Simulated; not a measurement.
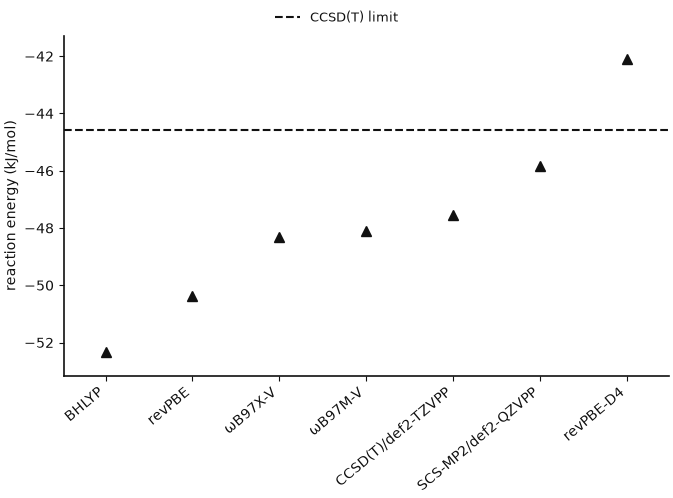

Electronic reaction energy of CH₅BN₂O (NB1NCO1) + HF (F) → CH₃BFNO (FB1NCO1) + NH₃ (N) (SMILES in brackets) at several levels (functionals in def2-TZVPP unless a basis is named), isolated molecules at PBE0-D4 triple-zeta geometries, minima by their frequencies, no zero-point or thermal terms. The line is frozen-core CCSD(T) at the basis limit (MP2 extrapolated from triple and quadruple zeta, plus CCSD(T) less MP2 in a smaller set). No dispersion term is added to BHLYP and revPBE. The distance of CCSD(T)/def2-TZVPP and SCS-MP2/def2-QZVPP to the limit includes basis error.

> What do zero-point energy and temperature add?

Zero-point change 2.8 kJ/mol; at 298.15 K and 1 bar the CCSD(T) limit plus thermal terms gives an enthalpy of reaction of −42.4 and a free energy of −45.1 kJ/mol (harmonic PBE0-D4 modes, ideal gas).

> Give the values.

| level | kJ/mol | less CCSD(T) limit |
| --- | --- | --- |
| BHLYP | −52.3 | −7.7 |
| revPBE | −50.4 | −5.8 |
| ωB97X-V | −48.3 | −3.7 |
| ωB97M-V | −48.1 | −3.5 |
| CCSD(T)/def2-TZVPP | −47.6 | −3.0 |
| SCS-MP2/def2-QZVPP | −45.8 | −1.3 |
| revPBE-D4 | −42.1 | 2.5 |
| CCSD(T) limit | −44.6 | 0.0 |
